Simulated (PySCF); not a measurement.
## Electronic structure of C3H9AlF3N in real space

```yaml
atoms:
  - { symbol: N, position_ang: [2.6652, -0.2066, 0.2154] }
  - { symbol: Al, position_ang: [0.7440, -0.9118, 0.2941] }
  - { symbol: C, position_ang: [-0.1155, 0.9220, 0.7281] }
  - { symbol: C, position_ang: [-1.4234, 0.8763, 0.0020] }
  - { symbol: F, position_ang: [-1.2426, 1.0122, -1.3454] }
  - { symbol: F, position_ang: [-2.2824, 1.9175, 0.3170] }
  - { symbol: C, position_ang: [-2.1975, -0.4178, 0.2629] }
  - { symbol: F, position_ang: [-1.2807, -1.4419, 0.4035] }
  - { symbol: H, position_ang: [2.7995, 0.4227, -0.5725] }
  - { symbol: H, position_ang: [2.9672, 0.2622, 1.0653] }
  - { symbol: H, position_ang: [3.2516, -1.0227, 0.0745] }
  - { symbol: H, position_ang: [0.9699, -1.8607, 1.5135] }
  - { symbol: H, position_ang: [0.7406, -1.4113, -1.1888] }
  - { symbol: H, position_ang: [-0.3580, 1.0077, 1.7966] }
  - { symbol: H, position_ang: [0.3668, 1.8680, 0.4547] }
  - { symbol: H, position_ang: [-2.7600, -0.3416, 1.1959] }
  - { symbol: H, position_ang: [-2.8516, -0.6621, -0.5773] }
```

Geometry: GFN2-xTB.

All numbers below come from PySCF 2.14.0, CAM-B3LYP/def2-SVPD, SCF density, gas phase.

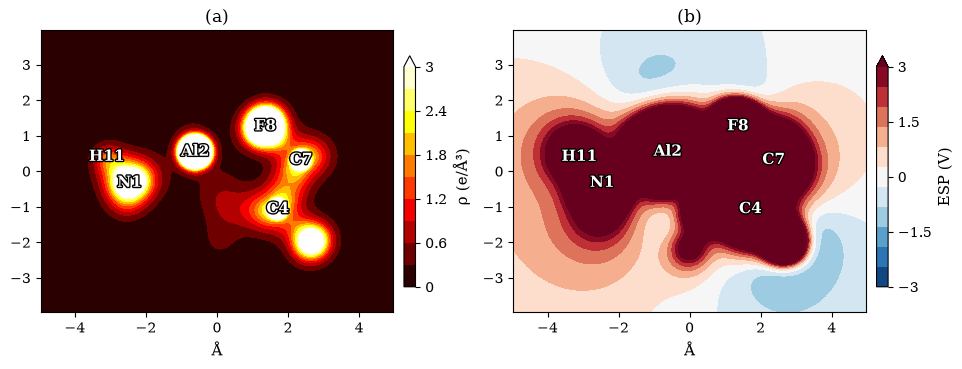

Figure 1. (a) total electron density; (b) molecular electrostatic potential on the plane of atoms Al2, F8 and C7.

Interpret the plot.

Answer.
- The section cuts through N, Al, C, F and H sites.
- C–F (1.38 Å): ρ is about 2 e/Å³ halfway, with its minimum of 1.5 e/Å³ about 0.5 Å from C.
- Al–N (2.05 Å): ρ at the midpoint is about 0.48 e/Å³.
- Al–F (2.10 Å): ρ is about 0.26 e/Å³ halfway.
- N–H (1.01 Å): the density is about 2.9 e/Å³ at the midpoint.
- In this plane, outside the dense part of the molecule, the potential is most negative (−1.3 V) near F6, which lies off the plane.

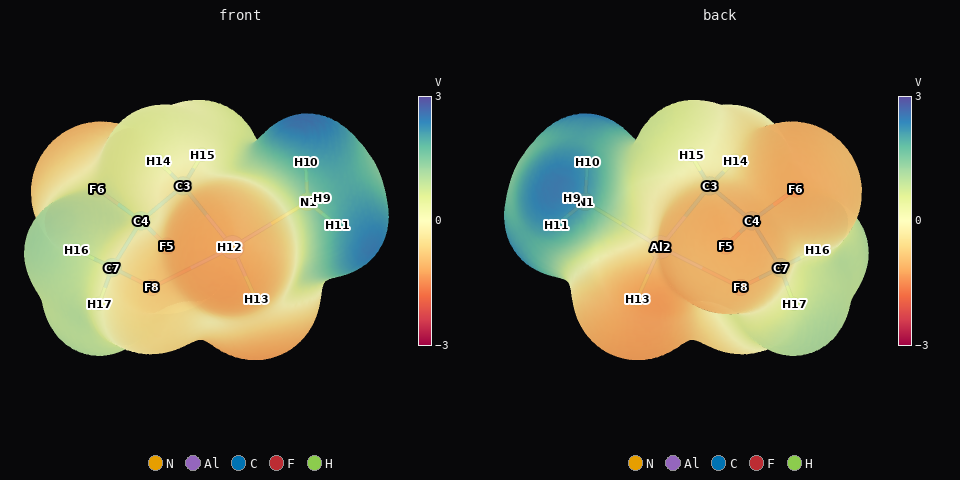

Figure 2. The molecular electrostatic potential painted on the density surface at 0.002 e/bohr³, seen from the front and from behind; the colour scale runs from red (negative) to blue (positive).

Describe the electrostatic potential map.

Answer. The most negative region (about −1.3 V) lies over H13, the most positive (about +2.6 V) over H9 and H10.

What dipole moment does the calculation give?

Answer. Its dipole moment is 3.74 D.

A run of the TDDFT CAM-B3LYP/def2-SVPD calculation behind this (17 atoms in its input) took 2.1 min (wall time) on one thread of Arm Neoverse N1, with a peak memory of 1.1 GiB. The host was shared with other jobs.
